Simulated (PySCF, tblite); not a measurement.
# C₅H₁₁GeN: geometry, infrared bands and NMR shifts

Aim: predict the infrared bands and NMR shifts of C₅H₁₁GeN (`CN[C@H]1C=C[CH2][GeH2]1`).

Computed with tblite 0.8.0 and PySCF 2.14.0, with density-fitted response routines of our own, on a single molecule in the gas phase. Atoms count from 0, in the outputs and in this text.

## Step 1: The starting structure

18 atoms, charge 0, multiplicity 1; geometry from: force field or distance geometry start.

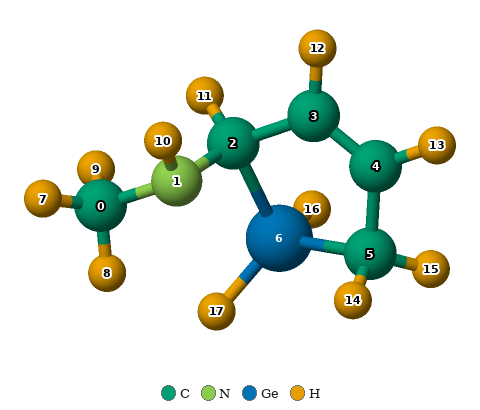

The starting geometry (carbon teal, nitrogen green, germanium blue, hydrogen amber), atoms numbered; sticks join atoms by distance.

## Step 2: Relaxing the molecule with GFN2-xTB

The job: settings as JSON, then the geometry in Å.

```
{"job": {"kind": "relax", "xc": "GFN2-xTB", "basis": "xTB"}, "charge": 0, "multiplicity": 1}
C      2.336100     0.160500     0.247500
N      1.055900    -0.444300     0.588500
C      0.347300    -0.690600    -0.623900
C     -0.978400    -1.305200    -0.403300
C     -2.007300    -0.593100    -0.180300
C     -1.920700     0.877500    -0.176200
Ge    -0.288000     1.086000    -1.235500
H      3.142600    -0.158600     0.951100
H      2.219300     1.261600     0.320300
H      2.578700    -0.067300    -0.793400
H      1.179500    -1.318500     1.163000
H      0.931900    -1.184400    -1.403800
H     -1.043100    -2.442600    -0.397100
H     -3.021400    -1.061400    -0.010300
H     -1.808800     1.309400     0.842900
H     -2.806500     1.271100    -0.694400
H     -0.563200     1.115900    -2.741900
H      0.637400     2.190200    -0.729500
```

On the command line:

```
$ OMP_NUM_THREADS=1 python probes_run.py task.json out
```

One launch serves the whole session: the jobs run in the order shown.

What it wrote:

```text
step      E/eV     max force
  0    -573.59289    4.943
  1    -573.76150    3.775
  2    -573.91406    0.632
  3    -573.94639    0.480
  4    -573.98507    0.877
  5    -574.02529    0.625
  6    -574.04545    0.306
  7    -574.06221    0.273
  8    -574.07521    0.434
  9    -574.08698    0.359
 10    -574.09580    0.265
 11    -574.10308    0.201
 12    -574.10965    0.288
 13    -574.11577    0.260
 14    -574.12069    0.184
 15    -574.12458    0.180
 16    -574.12869    0.164
 17    -574.13388    0.192
 18    -574.13939    0.207
 19    -574.14419    0.165
 20    -574.14827    0.137
 21    -574.15207    0.146
 22    -574.15610    0.176
 23    -574.16041    0.179
 24    -574.16451    0.176
 25    -574.16813    0.142
 26    -574.17111    0.139
 27    -574.17365    0.142
 28    -574.17628    0.131
 29    -574.17938    0.139
 30    -574.18280    0.141
 31    -574.18594    0.153
 32    -574.18853    0.106
 33    -574.19083    0.123
 34    -574.19312    0.124
 35    -574.19553    0.128
 36    -574.19795    0.113
 37    -574.20001    0.085
 38    -574.20159    0.086
 39    -574.20281    0.101
 40    -574.20391    0.101
 41    -574.20513    0.107
 42    -574.20666    0.094
 43    -574.20861    0.114
 44    -574.21006    0.103
 45    -574.21233    0.133
 46    -574.21472    0.115
 47    -574.21759    0.150
 48    -574.22057    0.148
 49    -574.22360    0.132
 50    -574.22670    0.149
 51    -574.22968    0.186
 52    -574.23105    0.210
 53    -574.23535    0.128
 54    -574.23837    0.126
 55    -574.24084    0.121
 56    -574.24259    0.101
 57    -574.24398    0.074
 58    -574.24499    0.078
 59    -574.24592    0.074
 60    -574.24668    0.065
 61    -574.24757    0.064
 62    -574.24808    0.069
 63    -574.24913    0.055
 64    -574.24983    0.050
 65    -574.25032    0.044
 66    -574.25065    0.042
 67    -574.25103    0.043
 68    -574.25142    0.047
 69    -574.25178    0.047
 70    -574.25210    0.041
 71    -574.25243    0.042
 72    -574.25279    0.041
 73    -574.25312    0.040
 74    -574.25340    0.042
 75    -574.25370    0.040
 76    -574.25412    0.065
 77    -574.25457    0.069
 78    -574.25490    0.047
 79    -574.25507    0.030
 80    -574.25518    0.031
 81    -574.25531    0.031
 82    -574.25550    0.040
 83    -574.25568    0.031
 84    -574.25582    0.026
 85    -574.25592    0.023
 86    -574.25603    0.031
 87    -574.25616    0.038
 88    -574.25630    0.032
 89    -574.25642    0.024
 90    -574.25653    0.024
 91    -574.25662    0.022
 92    -574.25672    0.022
 93    -574.25682    0.022
 94    -574.25690    0.021
 95    -574.25696    0.024
 96    -574.25705    0.025
 97    -574.25719    0.031
 98    -574.25737    0.029
 99    -574.25752    0.022
100    -574.25762    0.024
101    -574.25770    0.024
102    -574.25780    0.026
103    -574.25797    0.032
104    -574.25820    0.034
105    -574.25843    0.033
106    -574.25865    0.041
107    -574.25891    0.042
108    -574.25921    0.037
109    -574.25949    0.048
110    -574.25968    0.031
111    -574.25981    0.030
112    -574.25994    0.026
113    -574.26012    0.028
114    -574.26028    0.032
115    -574.26041    0.028
116    -574.26050    0.021
117    -574.26058    0.020
118    -574.26067    0.026
119    -574.26082    0.037
120    -574.26102    0.042
121    -574.26129    0.037
122    -574.26161    0.039
123    -574.26200    0.044
124    -574.26249    0.046
125    -574.26308    0.058
126    -574.26365    0.050
127    -574.26382    0.092
128    -574.26151    0.218
129    -574.26450    0.055
130    -574.26477    0.045
131    -574.26565    0.061
132    -574.26593    0.057
133    -574.26631    0.033
134    -574.26653    0.032
135    -574.26681    0.031
136    -574.26710    0.035
137    -574.26719    0.022
138    -574.26726    0.023
139    -574.26731    0.015
140    -574.26736    0.010
141    -574.26739    0.013
142    -574.26741    0.014
143    -574.26743    0.016
144    -574.26745    0.012
145    -574.26747    0.016
146    -574.26750    0.017
147    -574.26752    0.010
```

The steps of the relaxation: (not every step is listed)

| step | energy from step 0 (eV) | largest force (eV/Å) |
| --- | --- | --- |
| 0 | 0.0000 | 4.9426 |
| 1 | -0.1686 | 3.7746 |
| 2 | -0.3212 | 0.6322 |
| 3 | -0.3535 | 0.4804 |
| 4 | -0.3922 | 0.8766 |
| 5 | -0.4324 | 0.6250 |
| 6 | -0.4526 | 0.3062 |
| 7 | -0.4693 | 0.2727 |
| 8 | -0.4823 | 0.4335 |
| 21 | -0.5592 | 0.1462 |
| 34 | -0.6002 | 0.1240 |
| 47 | -0.6247 | 0.1501 |
| 60 | -0.6538 | 0.0646 |
| 73 | -0.6602 | 0.0397 |
| 86 | -0.6631 | 0.0314 |
| 99 | -0.6646 | 0.0225 |
| 112 | -0.6671 | 0.0261 |
| 125 | -0.6702 | 0.0585 |
| 138 | -0.6744 | 0.0226 |
| 142 | -0.6745 | 0.0137 |
| 143 | -0.6745 | 0.0157 |
| 144 | -0.6746 | 0.0121 |
| 145 | -0.6746 | 0.0158 |
| 146 | -0.6746 | 0.0173 |
| 147 | -0.6746 | 0.0100 |

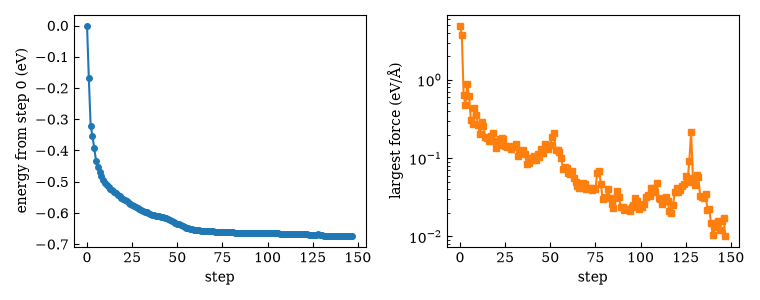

Energy and force, step by step.

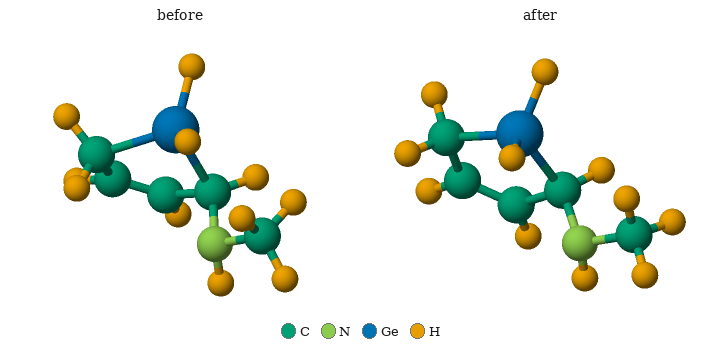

The geometry before (left) and after (right).

Distances of close pairs at the start and the end, largest changes first:

| bond | before (Å) | after (Å) | change (Å) |
| --- | --- | --- | --- |
| C3–H12 | 1.139 | 1.082 | -0.057 |
| C3–C4 | 1.271 | 1.322 | +0.051 |
| C4–H13 | 1.130 | 1.082 | -0.048 |
| N1–H10 | 1.053 | 1.018 | -0.036 |
| N1–C2 | 1.426 | 1.457 | +0.031 |
| C0–H7 | 1.117 | 1.089 | -0.028 |
| Ge6–H17 | 1.527 | 1.500 | -0.027 |
| C5–Ge6 | 1.957 | 1.983 | +0.026 |

The end geometry stands in the next job.

## Step 3: Infrared spectrum with GFN2-xTB

The job: settings as JSON, then the geometry in Å.

```
{"job": {"kind": "ir", "xc": "GFN2-xTB", "basis": "xTB"}, "charge": 0, "multiplicity": 1}
C      2.595377    -0.081996     0.054666
N      1.282074    -0.450308     0.529586
C      0.307367    -0.520205    -0.550630
C     -0.933739    -1.231904    -0.100599
C     -2.104483    -0.617630    -0.077359
C     -2.232843     0.811902    -0.506365
Ge    -0.370546     1.318257    -0.964108
H      3.283112    -0.038221     0.897696
H      2.529374     0.910958    -0.399473
H      2.999269    -0.775036    -0.700125
H      1.328792    -1.346814     1.008739
H      0.723918    -1.051784    -1.425517
H     -0.827902    -2.262169     0.213405
H     -3.001594    -1.126675     0.249446
H     -2.662703     1.407967     0.300234
H     -2.917630     0.890517    -1.352886
H     -0.214381     1.798552    -2.387429
H      0.207780     2.370907    -0.065699
```

What it wrote:

```text
mode    cm-1     km/mol
  1      35.5      1.66
  2     109.2      1.99
  3     171.1      2.75
  4     204.5      0.03
  5     265.5      1.32
  6     307.5      8.97
  7     378.7      4.28
  8     424.0     34.13
  9     480.8      5.60
 10     515.2      5.17
 11     563.1     36.18
 12     590.5    178.68
 13     629.8     34.34
 14     715.5     21.82
 15     771.4     37.41
 16     797.5     27.73
 17     822.6    212.10
 18     834.6     68.09
 19     907.8      0.39
 20     970.3      5.02
 21     994.5      9.57
 22    1038.6     14.68
 23    1091.2      6.97
 24    1104.3      4.46
 25    1134.0     10.44
 26    1147.9      7.63
 27    1158.5     12.81
 28    1205.3     10.52
 29    1227.9      4.19
 30    1275.9     24.49
 31    1326.0      5.23
 32    1378.8     10.18
 33    1416.8      2.52
 34    1441.7      5.27
 35    1482.0      5.88
 36    1494.0      1.34
 37    1710.9     18.70
 38    1915.8    331.98
 39    2021.8    482.14
 40    2753.6     96.89
 41    2844.6    108.13
 42    2942.3     36.39
 43    2955.2     37.40
 44    2966.3     30.66
 45    3016.3     42.19
 46    3040.0     29.37
 47    3056.7    112.06
 48    3319.7     29.49
```

The strongest bands and the atoms that carry them (share of the mass-weighted mode):

| cm⁻¹ | km/mol | atoms |
| --- | --- | --- |
| 590 | 178.7 | H17 62 %, H16 26 % |
| 823 | 212.1 | H17 48 %, H16 47 % |
| 835 | 68.1 | H10 58 %, N1 13 % |
| 1916 | 332.0 | H16 84 %, H17 15 % |
| 2022 | 482.1 | H17 84 %, H16 15 % |
| 2754 | 96.9 | H11 93 % |
| 2845 | 108.1 | H9 92 % |
| 3057 | 112.1 | H13 57 %, H12 34 % |

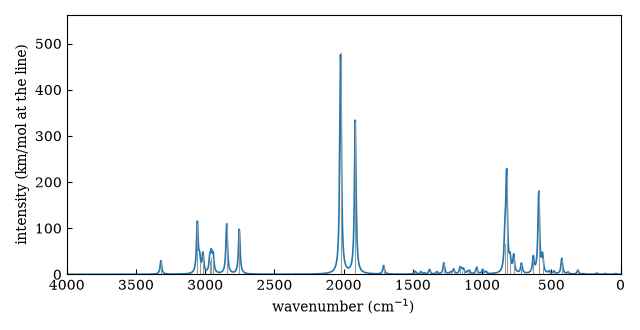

The infrared spectrum from these modes, unscaled. Lines are broadened to a width of 14 cm⁻¹ (Lorentzian).

## Step 4: Nuclear shieldings: PBE0/pcSseg-1

The job, as its differences from that of step 3:

```diff
@@ -1,2 +1,2 @@
-{"job": {"kind": "ir", "xc": "GFN2-xTB", "basis": "xTB"}, "charge": 0, "multiplicity": 1}
+{"job": {"kind": "nmr", "xc": "PBE0", "basis": "pcSseg-1"}, "charge": 0, "multiplicity": 1}
 C      2.595377    -0.081996     0.054666
```

Method: GIAO PBE0/pcSseg-1 NMR shielding, non-relativistic, gas phase.

What it wrote:

```text
coarse grid: 65632 points
cycle   1  E = -2327.9666906634  dE =  1.444e-01  |g| = 9.202e-01  |ddm| = 3.907e+00
cycle   2  E = -2327.9348275299  dE =  3.186e-02  |g| = 9.519e-01  |ddm| = 1.137e+00
cycle   3  E = -2328.0464751499  dE = -1.116e-01  |g| = 1.058e-01  |ddm| = 7.200e-01
cycle   4  E = -2328.0485192206  dE = -2.044e-03  |g| = 4.160e-02  |ddm| = 1.249e-01
cycle   5  E = -2328.0488790217  dE = -3.598e-04  |g| = 6.560e-03  |ddm| = 3.832e-02
cycle   6  E = -2328.0488870380  dE = -8.016e-06  |g| = 2.503e-03  |ddm| = 8.655e-03
final grid: 139168 points
cycle   7  E = -2328.0488300341  dE =  2.687e-06  |g| = 4.099e-03  |ddm| = 6.209e-03
cycle   8  E = -2328.0488206729  dE =  9.361e-06  |g| = 7.266e-03  |ddm| = 9.932e-03
cycle   9  E = -2328.0488343686  dE = -1.370e-05  |g| = 4.596e-04  |ddm| = 6.429e-03
cycle  10  E = -2328.0488344211  dE = -5.243e-08  |g| = 6.541e-05  |ddm| = 4.324e-04
cycle  11  E = -2328.0488344218  dE = -7.067e-10  |g| = 5.371e-06  |ddm| = 6.055e-05
converged SCF energy = -2328.0488344218

GIAO shielding tensors (ppm)
atom      isotropic    diamagn.    paramagn.     s11        s22        s33       span
  0 C      145.636     244.333     -98.697    118.955    134.882    183.072     64.117
  1 N      213.998     319.620    -105.622    170.365    212.406    259.224     88.859
  2 C      122.494     249.354    -126.860    103.166    115.079    149.236     46.070
  3 C       45.104     255.246    -210.142    -60.498     66.706    129.105    189.602
  4 C       45.415     254.655    -209.240    -59.723     55.833    140.134    199.857
  5 C      168.654     252.484     -83.830    153.741    158.904    193.316     39.575
  6 Ge    1454.477    2754.304   -1299.827   1351.772   1436.437   1575.224    223.452
  7 H       28.808      28.162       0.647     24.403     25.962     36.060     11.658
  8 H       29.327      29.843      -0.517     24.497     29.688     33.796      9.298
  9 H       29.205      28.496       0.709     24.955     26.795     35.863     10.909
 10 H       31.542      34.192      -2.650     21.847     31.702     41.076     19.228
 11 H       28.156      32.223      -4.067     24.562     26.826     33.082      8.520
 12 H       25.663      32.053      -6.390     23.318     26.390     27.282      3.964
 13 H       25.443      30.395      -4.952     22.714     26.513     27.102      4.388
 14 H       29.670      29.960      -0.290     24.633     26.899     37.479     12.847
 15 H       29.854      29.191       0.663     24.574     27.159     37.829     13.255
 16 H       27.275      29.313      -2.038     20.603     21.965     39.257     18.654
 17 H       27.693      29.369      -1.676     20.813     23.238     39.028     18.215
```

Run time: 37 s. Hardware: 1 thread of Intel Xeon Platinum 8375C at 2.90GHz, shared host; peak memory 0.82 GiB.

The references, computed at this level on geometries of the same kind, shield at (ppm): 1H TMS 31.72, 13C TMS 186.9, 15N NH3 267.7, 73Ge GeMe4 1331. Their shielding less the atom's gives the shift. The references are single molecules in the gas phase, so shifts against H2O, NH3, PH3, H3PO4 or CFCl3 are not on the usual liquid scales and can be off by tens of ppm. Atoms listed in one row are averaged.

| atoms | environment | σ (ppm) | δ (ppm) |
| --- | --- | --- | --- |
| C3 | alkene CH | 45.1 | 141.8 |
| C4 | alkene CH | 45.4 | 141.5 |
| C2 | allylic sp3 CH bonded to Ge and N | 122.5 | 64.4 |
| C0 | methyl carbon bonded to N | 145.6 | 41.3 |
| C5 | allylic sp3 CH2 bonded to Ge | 168.7 | 18.3 |
| H13 | hydrogen on an alkene CH | 25.44 | 6.27 |
| H12 | hydrogen on an alkene CH | 25.66 | 6.05 |
| H16 | hydrogen on a germanium bonded to 2 C, in a 5-membered ring | 27.27 | 4.44 |
| H17 | hydrogen on a germanium bonded to 2 C, in a 5-membered ring | 27.69 | 4.02 |
| H11 | hydrogen on an allylic sp3 CH bonded to Ge and N | 28.16 | 3.56 |
| H7, H8, H9 | hydrogen on a methyl carbon bonded to N | 29.11 | 2.60 |
| H14 | hydrogen on an allylic sp3 CH2 bonded to Ge | 29.67 | 2.05 |
| H15 | hydrogen on an allylic sp3 CH2 bonded to Ge | 29.85 | 1.86 |
| H10 | hydrogen on an amine nitrogen | 31.54 | 0.18 |
| N1 | amine nitrogen | 214.0 | 53.7 |
| Ge6 | germanium bonded to 2 C, 2 H, in a 5-membered ring | 1454 | -124 |

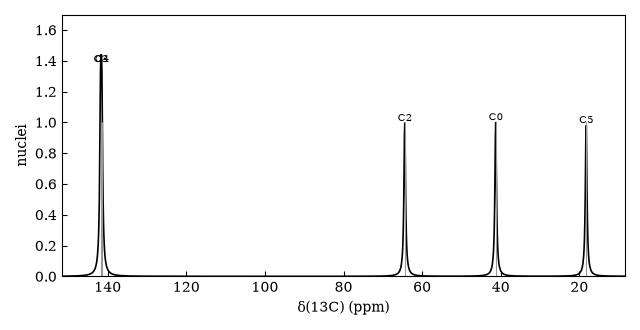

13C lines at the computed shifts, without couplings. Lines are broadened to a width of 0.49 ppm (Lorentzian).

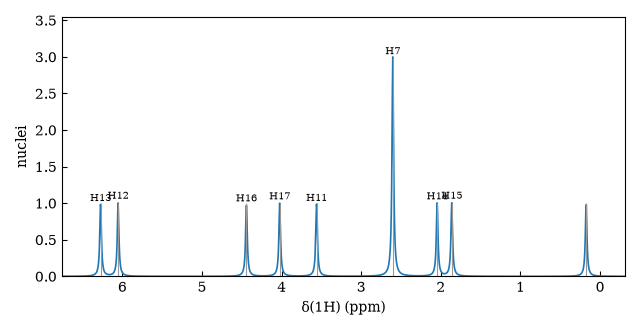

1H lines at the computed shifts, without couplings. Lines are broadened to a width of 0.02 ppm (Lorentzian).

Charges from the same density, by scheme (e):

| atoms | Mulliken | IAO | Hirshfeld | ESP fit |
| --- | --- | --- | --- | --- |
| C0 | -0.11 | -0.30 | -0.08 | -0.19 |
| N1 | -0.46 | -0.41 | -0.17 | -0.69 |
| C2 | -0.35 | -0.23 | -0.06 | 0.42 |
| C3 | -0.07 | -0.17 | -0.06 | -0.54 |
| C4 | -0.14 | -0.14 | -0.05 | 0.04 |
| C5 | -0.44 | -0.51 | -0.15 | -0.25 |
| Ge6 | 0.51 | 0.60 | 0.33 | 0.21 |

Hirshfeld charges:

C0 -0.08; N1 -0.17; C2 -0.06; C3 -0.06; C4 -0.05; C5 -0.15; Ge6 0.33; H7 0.04; H8 0.04; H9 0.03; H10 0.10; H11 0.02; H12 0.04; H13 0.04; H14 0.04; H15 0.04; H16 -0.08; H17 -0.07

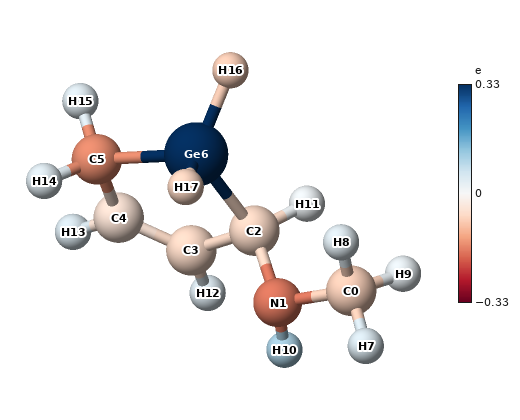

Hirshfeld charges, as colours on the atoms.

Mayer bond orders: C0–N1 1.00, N1–C2 0.93, C2–C3 0.97, C3–C4 1.93, C4–C5 1.01, C5–Ge6 0.95, Ge6–C2 0.85.

Ring of atoms C2, C3, C4, C5, Ge6: NICS(0) -2.4, NICS(1) -3.0, NICS(1)zz -1.4 ppm (means of both faces).

## Step 5: Summary of results

| quantity | value |
| --- | --- |
| strongest single infrared mode (GFN2-xTB) | 2022 cm⁻¹, 482 km/mol |
| zero-point energy (GFN2-xTB) | 90.0 kcal/mol |
| 13C shifts against TMS (PBE0/pcSseg-1) | 141.8, 141.5, 64.4, 41.3, 18.3 ppm |
| 1H shifts against TMS (PBE0/pcSseg-1, means over atoms taken as alike) | 6.27, 6.05, 4.44, 4.02, 3.56, 2.60, 2.05, 1.86, 0.18 ppm |
| 15N shifts against NH3 (PBE0/pcSseg-1) | 53.7 ppm |
| 73Ge shifts against GeMe4 (PBE0/pcSseg-1) | -124 ppm |

Over 147 steps the energy fell by 0.675 eV; of the close pairs, C3–H12 changed most, 1.139 to 1.082 Å. All 48 modes are real, so the xTB geometry is a minimum. The strongest single mode, at 2022 cm⁻¹, moves mainly H17. Unscaled tight-binding wavenumbers are off by several per cent, some by more. Its intensities can rank the bands wrongly. At PBE0/pcSseg-1: The largest span, 223 ppm, is at Ge6, where the paramagnetic term is -1300 ppm. Spin-orbit coupling is left out, which matters for shieldings and couplings at and beside the heavy atoms.
